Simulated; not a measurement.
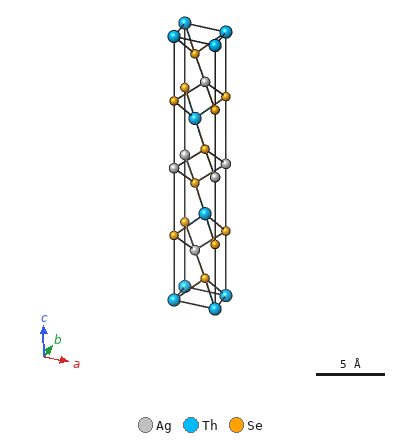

**Figure 1.** The structure (ball-and-stick view of the cell 3 times as large as that of the calculation, set on its symmetry axes, seen slightly off an axis).

**Run report: ThAgSe2, band-structure calculation**

- system: ThAgSe2 (R-3m, 4 atoms in the cell)
- method: DFT PBEsol, scalar-relativistic, plane waves, PAW, no spin polarisation

The structure was built on a prototype by a generator; it need not be a known phase.

**What the program printed**
```
basis.fft_grid_basis auto: the FFT boxes are laid along the combinations [[1, -1, 0], [0, 1, 0], [0, -1, 1]] of the cell's own vectors, 4.069, 7.143 and 4.069 Å long. The dense box has 30×48×30 points. Along the cell's own vectors, as sized, it would have 48×48×48, 2.56 times as many. Of the 12 symmetry operations that the crystal satisfies within crystal.symmetry.tolerance (time reversal apart; of a slab, those that keep its plane) the dense box along the cell's own vectors carries 12, and the one as laid loses 8 of those. basis.fft_grid_basis: typed keeps the cell's own vectors: state it where this run's energies or levels are differenced outside the engine with another run's, or held beside a run that keeps those vectors. Those combinations have planes normal to reciprocal vector 3, as the cell's own vectors have. Each planar average written beside output.write_density, output.write_potential has a row for each plane of the box: 30. The volumetric files lie along those combinations, not along the cell's own vectors: a cube or XSF file states them, and fields.json those of NumPy files.
Th: projections on atomic orbitals take those of the free atom [Xe 4f14 5d10] 5f0 6s2 6p6 6d2 7s2, of charge +0.00 (hamiltonian.pseudopotentials.projection_atoms); the dataset's partial waves leave at most 9.8e-5 of an orbital's norm unspanned inside its sphere
scf.n_extra_bands = 18 over 32 filled bands (N_el = 63.0): the run solves 50 bands
Engine: dft, aarch64-unknown-linux-gnu
Pseudopotentials: kind: paw
Pseudopotential: Ag, paw, valence charge 19, recommended cutoff 420 eV (normal), Ag.paw
Pseudopotential: Th, paw, valence charge 12, recommended cutoff 420 eV (normal), Th.paw
Pseudopotential: Se, paw, valence charge 16, recommended cutoff 420 eV (normal), Se.paw
Functional definition: PBEsol
  exchange = pbesol_x
  correlation = pbesol_c
Crystal: 4 atoms, lattice volume = 96.711 Å³
Basis set: ecut = 420 eV, 1901 PW (Γ), FFT grids on a1−a2, a2, −a2+a3, exchange–correlation on 60×96×60 points (8 copies of the dense FFT grid, shifted against one another)
Bands: 50, of which v1, the nominal top of the filled ones, is band 32 counted from 1 (31 counted from 0)
Symmetry: 12 space group operations
Space group: R-3m (ITA 166), of the structure as read, at distance tolerance 4.6e-5 Å
k-points: 116 of 1000
Non-local potential: Ag, projectors of the file, l = 0: 3, l = 1: 2, l = 2: 2, l = 3: 1
Non-local potential: Th, projectors of the file, l = 0: 3, l = 1: 2, l = 2: 2, l = 3: 3
Non-local potential: Se, projectors of the file, l = 0: 2, l = 1: 2, l = 2: 3, l = 3: 1
PAW form: soft (Blöchl's): semilocal exchange-correlation on the pseudo side does not see the compensation charge
PAW frozen core: Ag, regenerated for the run's functional, and the local potential with it (the file was generated under x = pbe(κ = 0.804, μ = 0.2195149727645171), c = pbe(β = 0.06672455060314922))
PAW frozen core: Th, regenerated for the run's functional, and the local potential with it (the file was generated under x = pbe(κ = 0.804, μ = 0.2195149727645171), c = pbe(β = 0.06672455060314922))
PAW frozen core: Se, regenerated for the run's functional, and the local potential with it (the file was generated under x = pbe(κ = 0.804, μ = 0.2195149727645171), c = pbe(β = 0.06672455060314922))
PAW one-centre angular grid: Ag, 590 points (default); XC on 64 Gauss nodes
PAW one-centre angular grid: Th, 590 points (default); XC on 64 Gauss nodes
PAW one-centre angular grid: Se, 590 points (default); XC on 64 Gauss nodes
Initial density: superposition of atomic densities (neutral atoms: chi_scale 0, normalization atom), corrected by the library's trained network
Initial wavefunctions: pseudopotential atomic-orbital guess
Functional: x = pbesol(κ = 0.804, μ = 0.12345679012345678), c = pbesol(β = 0.046)
SCF iter   1: F=—  HF=-31430.435248 eV  |F-HF|=—  |Δ(HF+E_count)|=         —  Δρ=4.60e-3  dr2=2.07e-2  ethr=1.77e-3  ⟨swp⟩=5.9  Hψ=21149  notcnv=0  defer=31
preconditioner: auto → Kerker (q_TF=auto, 2.540 Å⁻¹)  [metal: Δε(μ)=0.008 eV  Ē_g=11.671 eV  σ=0.050 eV  W_gap=0.09  n_scr=28 (ndim 8)  ℏωp=21.7 eV  f_vac=0.002  D(μ)=3.17/eV (n_scr^D=28)]
SCF iter   2: F=—  HF=-31430.433019 eV  |F-HF|=—  |Δ(HF+E_count)|=   2.23e-3  Δρ=2.56e-3  dr2=6.94e-3  ethr=3.29e-5  ⟨swp⟩=2.9  Hψ=10682  notcnv=0  defer=720
SCF iter   3: F=—  HF=-31430.431640 eV  |F-HF|=—  |Δ(HF+E_count)|=   1.38e-3  Δρ=8.17e-4  dr2=9.85e-4  ethr=1.10e-5  ⟨swp⟩=2.0  Hψ=7415  notcnv=0  defer=720
SCF iter   4: F=—  HF=-31430.431479 eV  |F-HF|=—  |Δ(HF+E_count)|=   1.60e-4  Δρ=2.89e-4  dr2=1.21e-4  ethr=1.56e-6  ⟨swp⟩=2.0  Hψ=6162  notcnv=0  defer=720
SCF iter   5: F=—  HF=-31430.431483 eV  |F-HF|=—  |Δ(HF+E_count)|=   3.60e-6  Δρ=9.15e-5  dr2=1.18e-5  ethr=1.92e-7  ⟨swp⟩=2.1  Hψ=7582  notcnv=0  defer=720
SCF iter   6: F=—  HF=-31430.431489 eV  |F-HF|=—  |Δ(HF+E_count)|=   6.30e-6  Δρ=4.14e-5  dr2=2.92e-6  ethr=1.87e-8  ⟨swp⟩=2.0  Hψ=8135  notcnv=0  defer=725
SCF iter   7: F=—  HF=-31430.431489 eV  |F-HF|=—  |Δ(HF+E_count)|=   3.36e-7  Δρ=1.12e-5  dr2=2.48e-7  ethr=4.63e-9  ⟨swp⟩=2.4  Hψ=6976  notcnv=0  defer=728
SCF iter   8: F=-31430.431489 eV  HF=-31430.431489 eV  |F-HF|=1.72e-8  |Δ(HF+E_count)|=   3.08e-8  Δρ=3.03e-6  dr2=2.85e-8  ethr=1.59e-10  ⟨swp⟩=13.0  Hψ=38339  notcnv=0
SCF 1 converged in 8 iterations: F = -31430.431489 eV  dr2 = 2.85e-8
  greatest PAW one-centre occupation: 1.001 electrons in one spin orbital (limit 2), on the Ag atom at site 0 (counted from 0), in its partial waves of l = 0
```

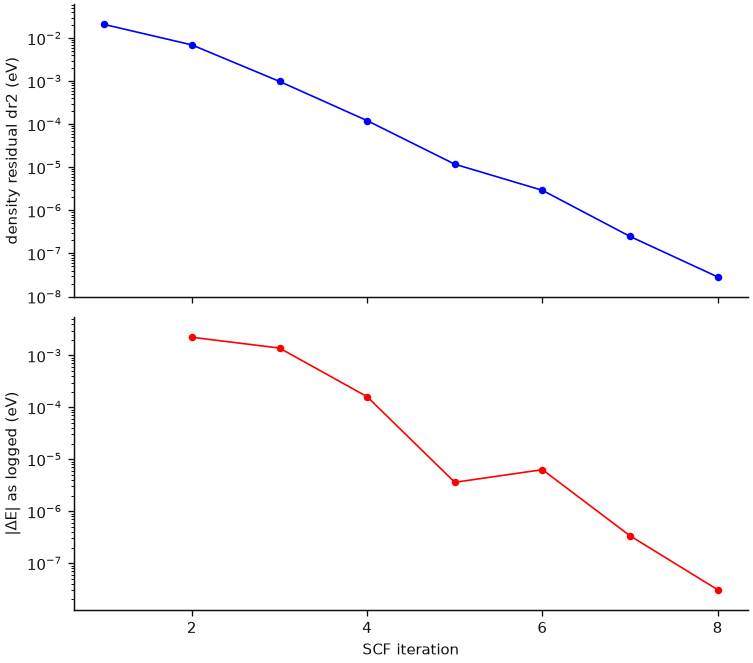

**Figure 2.** Convergence of the self-consistent field: density residual dr2 and size of the energy change against the SCF iteration. The residual falls at every step.

```
NSCF: frozen V_eff on 101 k-points
NSCF: frozen V_eff on 344 k-points
SCF converged after 8 iterations
Free energy (F): -31430.431489 eV
Harris-Foulkes:  -31430.431489 eV  (|F-HF|=1.72e-8)
Internal energy: -31430.427420 eV  (E = F + TS)
E sigma→0 (E₀):  -31430.429454 eV
Entropy (-TS):   -0.004069 eV (-1.017 meV/atom)
Fermi energy:    13.227145 eV
--- Per-component energies (eV) ---
  E_band       = -983.873252
  E_kinetic    = 993.248742
  E_local      = -8133.292660  (includes V_loc(G=0)·N_el)
  E_nonlocal   = -939.686790
  E_hartree    = 3865.782964
  E_xc         = -776.582534
  E_vxc        = -608.714610  (∫ρ·V_xc dr)
  E_paw        = -19446.810724  (= ΣΔE_a)
  E_vpaw       = -26.995807  (= ΣTr[D̂ρ^β])
  E_aug_tail   = -0.000889  (compensation charges beyond the density's cutoff)
  E_ewald      = -6995.562498
  E_core_change = 2.476969  (= ΣΔE_core)
  E_smearing   = -0.004069  (= −TS)
  E_closure    = -0.000000  (closes the sum)
  Σ components = -31430.431489   (vs F -31430.431489, Δ=0.00e0)
--- Forces (eV/Å), atoms counted from 1 ---
  atom   1  Ag    -0.00000000     0.00000000    -0.00000000
  atom   2  Th     0.00000000     0.00000000    -0.00000000
  atom   3  Se     0.00000000    -0.00000000     0.00065592
  atom   4  Se     0.00000000     0.00000000    -0.00065592
  max |Σ_I F_I| component: 2.01e-30 eV/Å
--- Stress (GPa, compression-positive) ---
       -0.093739       0.000000       0.000000
        0.000000      -0.093739      -0.000000
        0.000000      -0.000000      -0.070835
  P = ⅓ Tr σ = -0.0861 GPa (-0.861 kbar)
--- Band table (eV; the first three rows and the last of 116) ---
  k-point 0: bands = ["-78.5741", "-42.1212", "-42.1212", "-42.1041", "-35.0749", "-35.0749", "-35.0748", "-35.0748", "-35.0680", "-35.0679", "-35.0679", "-35.0679", "-35.0677", "-35.0677", "-27.0057", "-5.4295", "-4.6858", "-4.6858", "-1.1291", "0.3548", "6.7332", "7.8383", "7.8383", "8.7927", "8.7927", "9.0357", "10.4565", "10.4565", "10.5035", "10.6013", "10.6013", "13.2083", "14.0066", "14.3892", "14.3892", "14.6498", "14.7606", "14.7606", "15.2520", "15.3802", "15.6162", "15.6162", "16.8856", "17.3274", "17.3274", "19.5239", "19.5239", "20.6530", "21.7361", "22.2273"]
  k-point 1: bands = ["-78.5741", "-42.1213", "-42.1212", "-42.1041", "-35.0749", "-35.0749", "-35.0748", "-35.0748", "-35.0680", "-35.0679", "-35.0678", "-35.0678", "-35.0677", "-35.0677", "-27.0024", "-5.3967", "-4.7963", "-4.7029", "-1.0041", "0.2835", "6.8939", "7.8719", "7.9023", "8.7218", "8.7671", "9.0152", "9.6652", "10.2711", "10.2941", "10.7893", "11.1546", "13.5817", "13.7022", "14.3292", "14.5259", "14.6830", "14.8191", "14.8306", "15.0863", "15.4267", "15.7275", "15.9231", "16.7567", "17.2616", "17.5791", "19.1828", "19.8548", "20.8787", "21.7822", "22.7930"]
  k-point 2: bands = ["-78.5741", "-42.1216", "-42.1213", "-42.1041", "-35.0750", "-35.0749", "-35.0749", "-35.0748", "-35.0680", "-35.0679", "-35.0678", "-35.0678", "-35.0677", "-35.0676", "-26.9938", "-5.3107", "-5.0545", "-4.7474", "-0.7157", "0.1229", "7.2516", "7.9552", "7.9692", "8.3530", "8.7184", "8.9073", "9.4296", "9.8312", "9.9950", "11.0612", "11.2618", "13.3843", "13.8572", "14.2804", "14.5057", "14.7421", "14.8911", "14.9624", "15.1123", "15.4890", "16.0946", "16.5052", "17.1238", "17.1998", "17.6413", "19.5203", "20.6479", "20.6857", "21.4815", "22.5042"]
  k-point 115: bands = ["-78.5741", "-42.1212", "-42.1212", "-42.1041", "-35.0749", "-35.0749", "-35.0748", "-35.0748", "-35.0680", "-35.0679", "-35.0678", "-35.0678", "-35.0677", "-35.0677", "-27.0056", "-5.4530", "-4.6860", "-4.6860", "-0.7105", "-0.1374", "7.7413", "7.9799", "7.9799", "8.4691", "8.8060", "8.8060", "9.2952", "9.5822", "9.5822", "11.4862", "11.4862", "13.8423", "14.0925", "14.3085", "14.3085", "14.8123", "14.8123", "15.1064", "15.3802", "15.8253", "15.8253", "15.9771", "16.3008", "16.3142", "16.3142", "20.2436", "21.7180", "21.7180", "21.7433", "21.9207"]
--- Löwdin populations: 4 sites ---
  site symbol       q [e]
     0     Ag     18.4391
     1     Th     11.7988
     2     Se     16.3008
     3     Se     16.3008
  spilling = 0.002549 (of n_electrons = 63.000000)
--- Occupation matrices: 1 shell (Löwdin-built; ε = 2.00e-2, provisional) ---
  Th1 f_5F: site group D3d (-3m)
  Th1 f_5F -      Tr n = 0.3060  λ = 0.024 0.028 0.028 0.031 0.060 0.067 0.067  [4× x(x2-3y2) 0.25 (T2u 0.74) Eu(0.50) | 3× z(x2-y2) 0.23 (T1u 0.98) Eu(0.67)]
  Tr n, λ and their labels are of the run-group-symmetrised matrices; stabiliser: 24 of 24 elements of G0×{1,Θ} (closed), max defect 9.1e-17 at τ = 4.2e-3
```

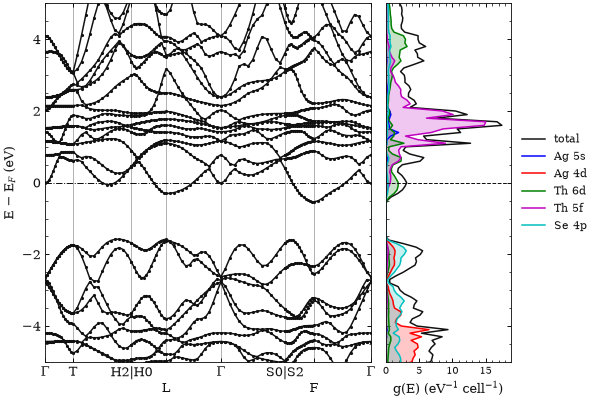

**Figure 3.** Band structure along Γ–T–H2|H0–L–Γ–S0|S2–F–Γ and density of states (projected on Löwdin-orthogonalised atomic shells), with energies from the Fermi level. Bands cross the Fermi level: a metal at this level of theory.

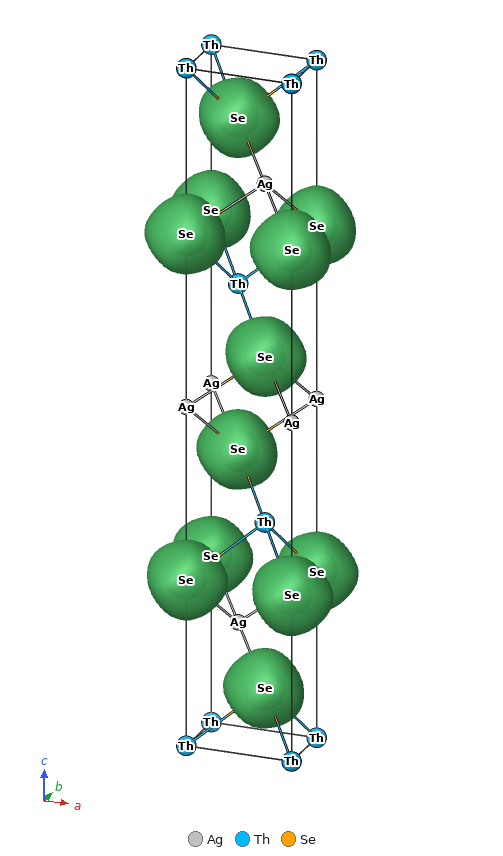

**Figure 4.** Isosurface of the ELF at 0.7 (green), seen slightly off an axis. Core shells and regions of very low density are left out. Sticks mark near contacts. The outline is the cell set on symmetry axes. Along the contacts the grid gives the following. Ag–Se (2.83 Å): the ELF peaks at about 0.80 in the valence shell of Se, 0.8 Å from its nucleus, and drops to about 0.15 between the two atoms (no shared pair; the contact is polar). Th–Se (2.95 Å): the ELF peaks at about 0.80 in the valence shell of Se, 0.8 Å from its nucleus, and drops to about 0.25 between the two atoms; a polar contact without a shared pair, in a metal. Core electrons are frozen (PAW), so the fields are smoothed inside the atomic spheres.

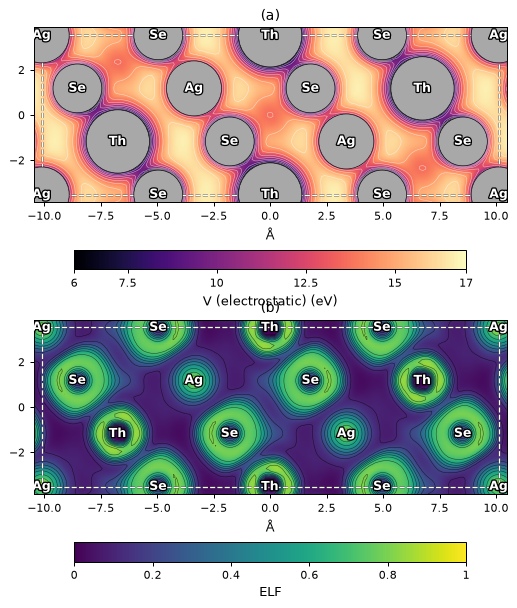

**Figure 5.** (a) electrostatic potential (local pseudopotential plus Hartree) felt by an electron; (b) electron localisation function on the (110) plane of the conventional cell. Grey discs, where drawn, cover atomic cores. Ag–Se (2.83 Å): the ELF peaks at about 0.80 in the valence shell of Se, 0.8 Å from its nucleus, and drops to about 0.15 between the two atoms; a polar contact without a shared pair, in a metal. Th–Se (2.95 Å): the ELF peaks at about 0.80 in the valence shell of Se, 0.8 Å from its nucleus, and drops to about 0.25 between the two atoms (a polar contact without a shared pair, in a metal). The strong features right at Ag and Th lie inside the PAW spheres (semicore, d or f shells) and say nothing about bonding. Outside the cores the potential energy rises away from the atoms and is highest about 2.1 Å from the nearest atoms; outside the discs it spans about 10 eV, and its zero is arbitrary.

This output came from the following input.

**The input**
```yaml
crystal:
  lattice:
    - [2.0344322811, 1.1745800251, 6.7452505818]
    - [-2.0344322811, 1.1745800251, 6.7452505818]
    - [0.0, -2.3491600503, 6.7452505818]
  atoms:
    - { symbol: Ag, position: [0.5, 0.5, 0.5] }
    - { symbol: Th, position: [0.0, 0.0, 0.0] }
    - { symbol: Se, position: [0.2449127138, 0.2449127138, 0.2449127138] }
    - { symbol: Se, position: [0.7550872862, 0.7550872862, 0.7550872862] }
basis:
  ecutwfc: 420
  ecutrho_ratio: 4
kpoints:
  mp_grid: { grid: [10, 10, 10] }
  band_path:
    path:
      - [[0.0, 0.0, 0.0], [0.5, 0.5, 0.5], [0.81311815, 0.18688185, 0.5]]
      - [[0.5, -0.18688185, 0.18688185], [0.5, 0.0, 0.0], [0.0, 0.0, 0.0], [0.34344093, -0.34344093, 0.0]]
      - [[0.65655907, 0.0, 0.34344093], [0.5, 0.0, 0.5], [0.0, 0.0, 0.0]]
    npoints: 14
hamiltonian:
  xc: pbesol
scf:
  occupations: { method: gaussian, width: 0.05 }
  n_extra_bands: 18
output:
  forces: true
  stress: true
  eigenvalues: true
  populations: true
  hubbard: { sites: [{ species: Th, l: f }] }
  dos: { projected: true, de: 0.02, nscf_kmesh: { grid: [15, 15, 15] } }
  bader: false
  write_density: true
  write_potential: true
  elf: true
  volumetric_format: npy
```

Launch command:
```bash
dft run input.yaml --threads 4 --pin off --max-ram 4096MiB --backend cpu --events-out ev --progress --plain --runs-dir out
```

**Summary**

- outcome: converged
- space group (tolerance 0.01 Å): R-3m (166)
- electrons treated: 63
- free energy: −31430.4315 eV
- Fermi energy: 13.227 eV
- gap on the k-point mesh: none (metallic)
- pressure: −0.09 GPa
- largest force (length of the vector): 0.001 eV/Å
- hardware: 4 threads of Arm Neoverse V1, 24 GiB of memory available, shared host
- wall time: 32 s (CPU time 2.1 min)
- peak memory: 1.1 GiB

**Remarks**

Spin–orbit coupling is left out, which matters for Th.
